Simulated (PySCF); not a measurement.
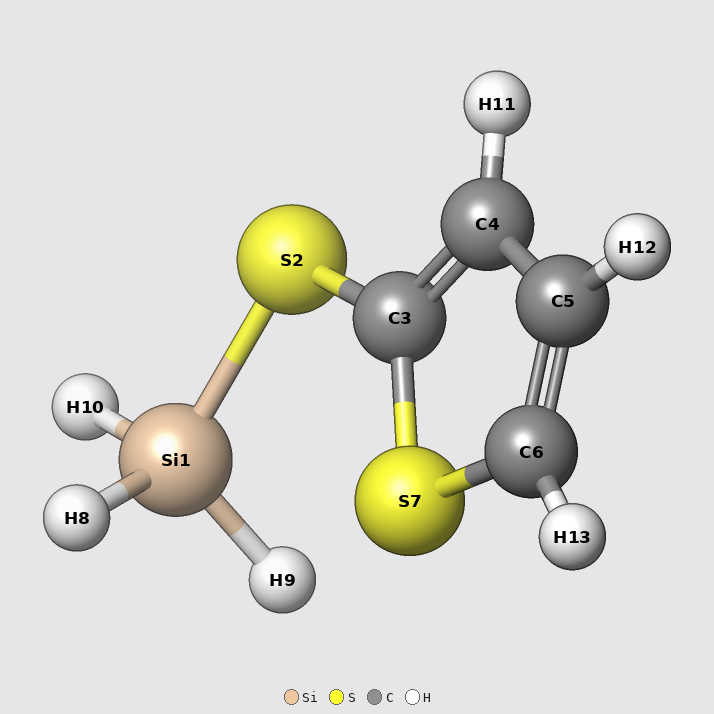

Computed geometry: PBE0-D3(BJ)/def2-SVP optimisation. No frequency run is at hand to confirm it as a minimum. Level of theory: delta-SCF UKS SCAN, pcX-2 on the ionised atom, pcseg-1 elsewhere, spin-free X2C (PySCF 2.14.0).

Give the core-electron binding energies (to vacuum; p and d levels without spin–orbit splitting) of Si1 1s, Si1 2p, S2 1s, S2 2p, C3 1s, C4 1s, C5 1s, C6 1s, S7 1s, S7 2p.

| atom | level | binding energy (eV) |
| --- | --- | --- |
| Si1 | 1s | 1847.1 |
| Si1 | 2p | 107.5 |
| S2 | 1s | 2477.1 |
| S2 | 2p | 169.7 |
| C3 | 1s | 291.3 |
| C4 | 1s | 290.1 |
| C5 | 1s | 290.3 |
| C6 | 1s | 290.4 |
| S7 | 1s | 2477.9 |
| S7 | 2p | 170.3 |

Time and hardware: the PySCF run behind this (13 atoms in its input) took 78 s on one thread (processor not recorded).
